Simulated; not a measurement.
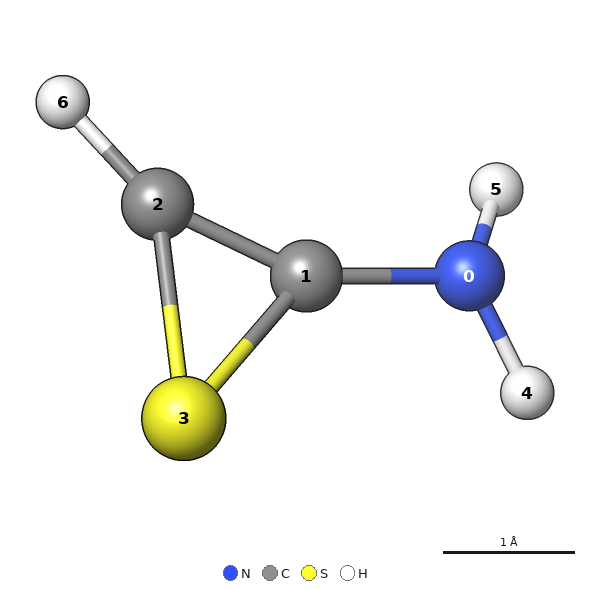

The structure as it stands in the input. Atoms are numbered from 0, in the order of the input.

Input:

```yaml
crystal:
  periodic: [false, false, false]
  atoms:
    - {symbol: N, position_ang: [-0.496633, 1.059752, -0.387889]}
    - {symbol: C, position_ang: [0.023520, -0.143192, -0.097804]}
    - {symbol: C, position_ang: [0.821821, -0.910041, 0.552770]}
    - {symbol: S, position_ang: [-0.114031, -1.783175, -0.803962]}
    - {symbol: H, position_ang: [-1.376606, 1.060679, -0.875141]}
    - {symbol: H, position_ang: [-0.383762, 1.786928, 0.300176]}
    - {symbol: H, position_ang: [1.586992, -1.139147, 1.266147]}
basis:
  gaussian: {orbitals: def2-SVP}
hamiltonian: {xc: {name: BLYP}}
md: {timestep: 0.5 fs, n_steps: 50, ensemble: nvt_langevin, temperature: 1500, initial_velocities: maxwell_boltzmann, friction: 0.01, seed: 163}
```

Command:

```sh
dft run in.yaml --threads 2 --pin off --events-out ev --progress --plain --max-ram 4352MiB
```

Result (its end):

```
mean field -14437.21715521 eV, -530.5579445569 hartree, gradient 2.1e-5 eV, S^2 0.000000; 1 other end points of the search recorded, 0 dependent functions left out
the calculation of the forces begins
reference -14437.21741587 eV, -530.5579541357 hartree; 19, 19 occupied and 56, 56 virtual orbitals, 867 factors
md step    50: t =    25.00 fs  T =   653.0 K  F+E_penalty+E_count = -14437.21715521 eV  E_kin = 0.590831 eV  (31 SCF iters)
Total energy: -14437.21741587 eV, -530.5579541357 hartree
Atom 0 at    -0.540249     0.984026    -0.483978 Å, force    -1.173607     0.414040    -2.303689 eV/Å
Atom 1 at     0.089042    -0.131132    -0.199798 Å, force     2.509060    -4.058102     1.604624 eV/Å
Atom 2 at     1.164869    -0.728389     0.729131 Å, force    -3.289820     1.775521    -1.491800 eV/Å
Atom 3 at    -0.135002    -1.804405    -0.755225 Å, force     0.558692     1.532278     0.577761 eV/Å
Atom 4 at    -1.133584     1.071331    -1.374089 Å, force     0.771834    -0.220319     1.589593 eV/Å
Atom 5 at    -0.683193     1.654795     0.246058 Å, force     0.101646     1.037420     0.510610 eV/Å
Atom 6 at     0.617501    -0.725663     1.741949 Å, force     0.522194    -0.480837    -0.487100 eV/Å
Dipole moment:    -0.703542     0.802452    -0.067495 e Å
```

The run converged.

Cost: the run behind this (7 atoms in its input) took 50 s (wall time) on 2 threads of Arm Neoverse V1. The host was shared, so the time is rough. The program was a development build.
